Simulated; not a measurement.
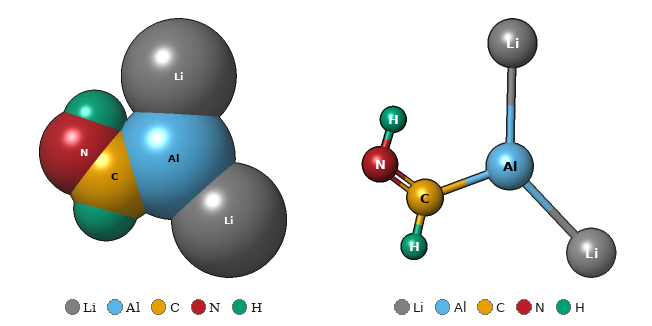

Two views of one molecule.

The computed structure is the end point of a PBE0-D4/def2-TZVP optimisation. No frequency run is at hand to confirm it as a minimum.

Count the atoms of each element.

Answer. CH₂AlLi₂N, 7 atoms: 1 carbon, 2 hydrogen, 1 aluminium, 2 lithium and 1 nitrogen.

Name some functional groups or characteristic bonds that it holds.

Answer. Among them: imine.

More results for the same structure follow; atom numbers are the same in all pictures, views and colours differ.

Shape

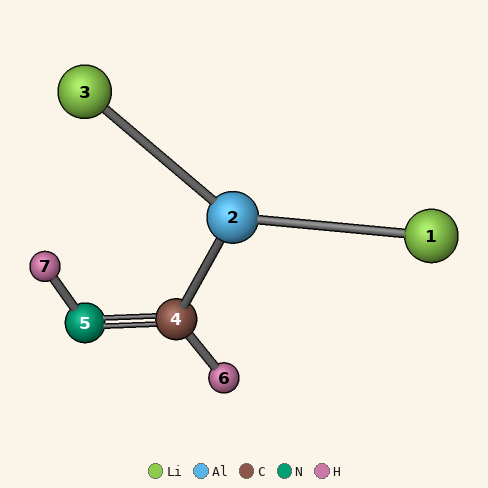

No frequency run is at hand to confirm it as a minimum.

Describe the coordination of atom 2.

Answer. Al2 has 3 neighbours (Li1 at 2.71, Li3 at 2.71, C4 at 2.04 Å); the arrangement is trigonal planar.

What is the geometry at C4?

Answer. C4 has 3 neighbours (Al2 at 2.04, N5 at 1.28, H6 at 1.10 Å); the arrangement is trigonal planar.

How are the neighbours of atom 5 arranged?

Answer. N5 has 2 neighbours (C4 at 1.28, H7 at 1.03 Å); the arrangement is bent.

What is the dihedral angle Li1–Al2–C4–N5?

Answer. 179° in size, that is anti.

Electronic properties

No frequency run is at hand to confirm it as a minimum. Level of theory: RKS PBE0-D4/def2-TZVPP.

What does the calculation give?

- HOMO energy (Kohn–Sham orbital): −3.78 eV
- LUMO energy (Kohn–Sham orbital): −1.58 eV
- HOMO–LUMO gap: 2.21 eV
- dispersion correction: −10.2 kJ/mol

Charges

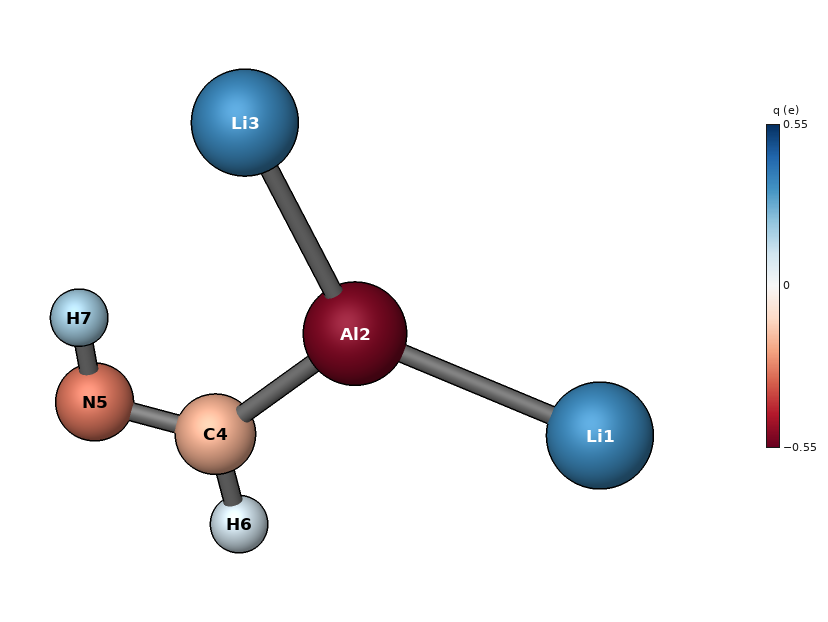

Atoms are coloured by their Mulliken charges. No frequency run is at hand to confirm it as a minimum. Method: RKS PBE0-D4/def2-TZVP.

Which atom carries the highest charge (most positive or least negative)?

Answer. Li3 (0.36 e).

And the lowest?

Answer. Al2 (−0.51 e).

List the Mulliken charges.

```
atom  value (e)
 Li1       0.35
 Al2      −0.51
 Li3       0.36
  C4      −0.19
  N5      −0.29
  H6       0.10
  H7       0.19
```

Dipole moment

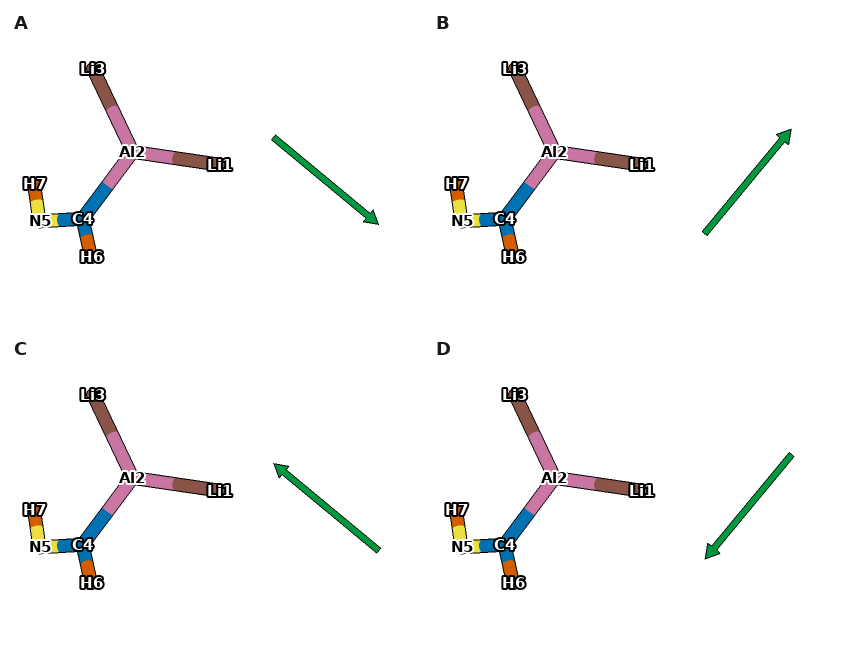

The same molecule four times, each with an arrow. No frequency run is at hand to confirm it as a minimum. Properties computed with RKS PBE0-D4/def2-TZVP.

Which arrow points along the dipole moment, from the negative to the positive end?

Answer. B. The dipole moment is 6.37 D; it points from the side of N5 to the side of Li1 (the outermost atoms at the two ends).

Mulliken values depend strongly on the basis set and can even reverse the polarity of a bond.

Wall times with 7 atoms in the input: PBE0-D4/def2-TZVPP, 3 s; PBE0-D4/def2-TZVP relaxation, 44 s. They ran on 2 threads of Arm Neoverse V2. Launch command: `dft run in.yaml --threads 2 --pin off --events-out ev --progress --plain --max-ram 4352MiB`. The times give a sense of scale, and aren't a controlled comparison. The hosts were shared, and the program was a development build.
